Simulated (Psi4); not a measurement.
Single-point calculation of C3H3F3 (part 1 of 2)

The run: single-point calculation of C3H3F3, SMILES FC1CC1(F)F. Method and program: CCSD(T)/def2-TZVPP, RHF (Psi4 1.11).

The geometry was optimised with PBE0/def2-TZVP.

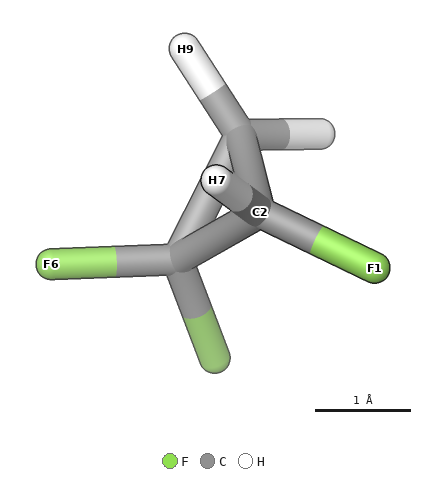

Figure 1. The structure (stick view, seen at a tilt; atoms are numbered from 1 in the order of the input). Bond lengths as drawn: C–C 1.48 to 1.52 Å, C–F 1.33 to 1.35 Å and C–H 1.08 Å.

Input (job.in)
```
memory 5.5 GB

molecule m {
  0 1
  F     -1.456394    -0.860874     0.888612
  C     -0.369669    -0.068670     0.749058
  C      0.731830    -0.535101    -0.187242
  C     -0.141326     0.604784    -0.546031
  F     -1.030277     0.460044    -1.530249
  F      0.358730     1.848820    -0.548788
  H     -0.096068     0.450700     1.661007
  H      0.534419    -1.458404    -0.718550
  H      1.759334    -0.349995     0.098096
  symmetry c1
}

set scf_type df
set num_frozen_docc 6
set cc_type df

energy_value = energy("ccsd(t)/def2-TZVPP")
print_variables()
```

Run on 2 threads of Intel Xeon (Sapphire Rapids), 32 GiB of memory available, shared host.

Launched with:
```bash
psi4 -i job.in -o job.out -n 2
```

The program's output
```
Psi4 1.11 release

    For method 'CCSD(T)', SCF Algorithm Type (re)set to DISK_DF.

   => Loading Basis Set <=

    Name: DEF2-TZVPP
    Role: ORBITAL
    Keyword: BASIS

         ---------------------------------------------------------
                                   SCF
                              RHF Reference
                        2 Threads,   5245 MiB Core
         ---------------------------------------------------------

  ==> Geometry <==

    Molecular point group: c1
    Full point group: C1

    Geometry (in Angstrom), charge = 0, multiplicity = 1:

       Center              X                  Y                   Z               Mass
    ------------   -----------------  -----------------  -----------------  -----------------
         F           -1.086022553835    -1.133251515587     1.111256778114    18.998403162730
         C            0.000702446165    -0.341047515587     0.971702778114    12.000000000000
         C            1.102201446165    -0.807478515587     0.035402778114    12.000000000000
         C            0.229045446165     0.332406484413    -0.323386221886    12.000000000000
         F           -0.659905553835     0.187666484413    -1.307604221886    18.998403162730
         F            0.729101446165     1.576442484413    -0.326143221886    18.998403162730
         H            0.274303446165     0.178322484413     1.883651778114     1.007825032230
         H            0.904790446165    -1.730781515587    -0.495905221886     1.007825032230
         H            2.129705446165    -0.622372515587     0.320740778114     1.007825032230

  Running in c1 symmetry.

  Rotational constants: A =      0.19533  B =      0.10129  C =      0.08793 [cm^-1]
  Rotational constants: A =   5855.80836  B =   3036.58920  C =   2636.12186 [MHz]
  Nuclear repulsion =  252.735202799755228

  Charge       = 0
  Multiplicity = 1
  Electrons    = 48
  Nalpha       = 24
  Nbeta        = 24

  ==> Algorithm <==

  SCF Algorithm Type is DISK_DF.
  DIIS enabled.
  MOM disabled.
  Fractional occupation disabled.
  Guess Type is SAD.
  Energy threshold   = 1.00e-08
  Density threshold  = 1.00e-08
  Integral threshold = 1.00e-12

  ==> Primary Basis <==

  Basis Set: DEF2-TZVPP
    Blend: DEF2-TZVPP
    Number of shells: 84
    Number of basis functions: 228
    Number of Cartesian functions: 261
    Spherical Harmonics?: true
    Max angular momentum: 3

   => Loading Basis Set <=

    Name: (DEF2-TZVPP AUX)
    Role: JKFIT
    Keyword: DF_BASIS_SCF

  ==> Integral Setup <==

  ==> DiskDFJK: Density-Fitted J/K Matrices <==

    J tasked:                  Yes
    K tasked:                  Yes
    wK tasked:                  No
    Integrals threads:           2
    Memory [MiB]:             3933
    Algorithm:                Core
    Integral Cache:           SAVE
    Schwarz Cutoff:          1E-12
    Fitting Condition:       1E-10

   => Auxiliary Basis Set <=

  Basis Set: (DEF2-TZVPP AUX)
    Blend: DEF2-UNIVERSAL-JKFIT
    Number of shells: 168
    Number of basis functions: 510
    Number of Cartesian functions: 606
    Spherical Harmonics?: true
    Max angular momentum: 4

  Minimum eigenvalue in the overlap matrix is 2.6004689849E-04.
  Reciprocal condition number of the overlap matrix is 2.9853872644E-05.
    Using symmetric orthogonalization.

  ==> Pre-Iterations <==

  SCF Guess: Superposition of Atomic Densities via on-the-fly atomic UHF (no occupation information).

   -------------------------
    Irrep   Nso     Nmo
   -------------------------
     A        228     228
   -------------------------
    Total     228     228
   -------------------------

  ==> Iterations <==

                           Total Energy        Delta E     RMS |[F,P]|

   @DF-RHF iter SAD:  -413.37873940825534   -4.13379e+02   0.00000e+00
   @DF-RHF iter   1:  -413.67745200371775   -2.98713e-01   2.12184e-03 ADIIS/DIIS
   @DF-RHF iter   2:  -413.76578484750678   -8.83328e-02   1.01842e-03 ADIIS/DIIS
   @DF-RHF iter   3:  -413.78308911317021   -1.73043e-02   2.05379e-04 ADIIS/DIIS
   @DF-RHF iter   4:  -413.78456589995602   -1.47679e-03   7.16424e-05 DIIS
   @DF-RHF iter   5:  -413.78471750067888   -1.51601e-04   1.64959e-05 DIIS
   @DF-RHF iter   6:  -413.78472861800685   -1.11173e-05   3.90244e-06 DIIS
   @DF-RHF iter   7:  -413.78472941721077   -7.99204e-07   1.20718e-06 DIIS
   @DF-RHF iter   8:  -413.78472947450308   -5.72923e-08   3.58238e-07 DIIS
   @DF-RHF iter   9:  -413.78472948063904   -6.13596e-09   1.12400e-07 DIIS
   @DF-RHF iter  10:  -413.78472948115007   -5.11022e-10   3.74043e-08 DIIS
   @DF-RHF iter  11:  -413.78472948123556   -8.54925e-11   1.02095e-08 DIIS
   @DF-RHF iter  12:  -413.78472948124329   -7.73070e-12   2.98170e-09 DIIS
  Energy and wave function converged.

  ==> Post-Iterations <==

    Orbital Energies [Eh]
    ---------------------

    Doubly Occupied:

       1A    -26.326449     2A    -26.325972     3A    -26.310892
       4A    -11.420947     5A    -11.343349     6A    -11.263152
       7A     -1.681804     8A     -1.629061     9A     -1.619465
      10A     -1.186733    11A     -0.892230    12A     -0.889542
      13A     -0.800352    14A     -0.786939    15A     -0.744209
      16A     -0.726186    17A     -0.700922    18A     -0.686158
      19A     -0.680343    20A     -0.650907    21A     -0.627713
      22A     -0.591919    23A     -0.475309    24A     -0.451057

    Virtual:

      25A      0.150347    26A      0.165762    27A      0.198370
      28A      0.212239    29A      0.223993    30A      0.248507
      31A      0.263632    32A      0.292375    33A      0.309620
      34A      0.345390    35A      0.397390    36A      0.431824
      37A      0.446296    38A      0.456259    39A      0.476874
      40A      0.493316    41A      0.526827    42A      0.537516
      43A      0.544624    44A      0.571344    45A      0.616508
      46A      0.640160    47A      0.645767    48A      0.651294
      49A      0.664233    50A      0.676963    51A      0.689302
      52A      0.842277    53A      0.876440    54A      0.883698
      55A      0.891164    56A      0.914975    57A      0.930689
      58A      0.956271    59A      0.994594    60A      1.021115
      61A      1.051152    62A      1.103958    63A      1.113774
      64A      1.131765    65A      1.154951    66A      1.163853
      67A      1.209133    68A      1.215874    69A      1.238255
      70A      1.241188    71A      1.258282    72A      1.281514
      73A      1.353652    74A      1.363438    75A      1.408239
      76A      1.438812    77A      1.461045    78A      1.516292
      79A      1.547959    80A      1.576428    81A      1.643672
      82A      1.680181    83A      1.697003    84A      1.722099
      85A      1.759022    86A      1.783480    87A      1.823311
      88A      1.868834    89A      2.071886    90A      2.148575
      91A      2.171912    92A      2.244183    93A      2.253222
      94A      2.287195    95A      2.337590    96A      2.395811
      97A      2.408634    98A      2.520649    99A      2.532345
     100A      2.576874   101A      2.628478   102A      2.687861
     103A      2.701327   104A      2.710557   105A      2.756173
     106A      2.768598   107A      2.800046   108A      2.835597
     109A      2.866559   110A      2.885197   111A      2.914190
     112A      2.983077   113A      3.010913   114A      3.044050
     115A      3.102690   116A      3.136765   117A      3.148167
     118A      3.186419   119A      3.216510   120A      3.230565
     121A      3.305902   122A      3.322121   123A      3.347846
     124A      3.357262   125A      3.386328   126A      3.405755
     127A      3.420112   128A      3.476647   129A      3.507816
     130A      3.527745   131A      3.554338   132A      3.593130
     133A      3.606765   134A      3.648374   135A      3.653367
     136A      3.694241   137A      3.737452   138A      3.783003
     139A      3.850517   140A      3.883639   141A      3.932176
     142A      3.949889   143A      3.967457   144A      3.983921
     145A      4.049593   146A      4.078215   147A      4.108920
     148A      4.165150   149A      4.176439   150A      4.203801
     151A      4.239257   152A      4.275971   153A      4.294646
     154A      4.320016   155A      4.349412   156A      4.378604
     157A      4.382634   158A      4.401099   159A      4.436964
     160A      4.472969   161A      4.492025   162A      4.511502
     163A      4.518951   164A      4.554489   165A      4.572190
     166A      4.709916   167A      4.802212   168A      4.843748
     169A      4.995448   170A      5.033005   171A      5.082461
     172A      5.173167   173A      5.241867   174A      5.266547
     175A      5.331414   176A      5.379175   177A      5.465135
     178A      5.486511   179A      5.565287   180A      5.638003
     181A      5.677460   182A      5.800841   183A      5.894124
     184A      6.005581   185A      6.017206   186A      6.119120
     187A      7.379888   188A      7.382857   189A      7.385763
     190A      7.386713   191A      7.393344   192A      7.400341
     193A      7.404078   194A      7.447346   195A      7.478984
     196A      7.529678   197A      7.546924   198A      7.573625
     199A      7.636251   200A      7.771068   201A      7.814244
     202A      7.876545   203A      7.900392   204A      7.958390
     205A      7.980884   206A      8.080858   207A      8.350117
     208A      8.922606   209A      8.991083   210A      8.994378
     211A      9.023507   212A      9.050349   213A      9.126144
     214A      9.357885   215A      9.420735   216A      9.441563
     217A      9.491293   218A      9.547193   219A      9.568107
     220A      9.602473   221A      9.635712   222A      9.653550
     223A     23.955595   224A     24.152451   225A     24.517517
     226A     58.976861   227A     59.129583   228A     59.188364

    Final Occupation by Irrep:
              A
    DOCC [    24 ]
    NA   [    24 ]
    NB   [    24 ]

  @DF-RHF Final Energy:  -413.78472948124329

   => Energetics <=

    Nuclear Repulsion Energy =            252.7352027997552284
    One-Electron Energy =               -1075.4166456617313088
    Two-Electron Energy =                 408.8967133807327627
    Total Energy =                       -413.7847294812432892

Computation Completed

Properties will be evaluated at   0.000000,   0.000000,   0.000000 [a0]

Properties computed using the SCF density matrix

 Multipole Moments:

 ------------------------------------------------------------------------------------
     Multipole            Electronic (a.u.)      Nuclear  (a.u.)        Total (a.u.)
 ------------------------------------------------------------------------------------
```
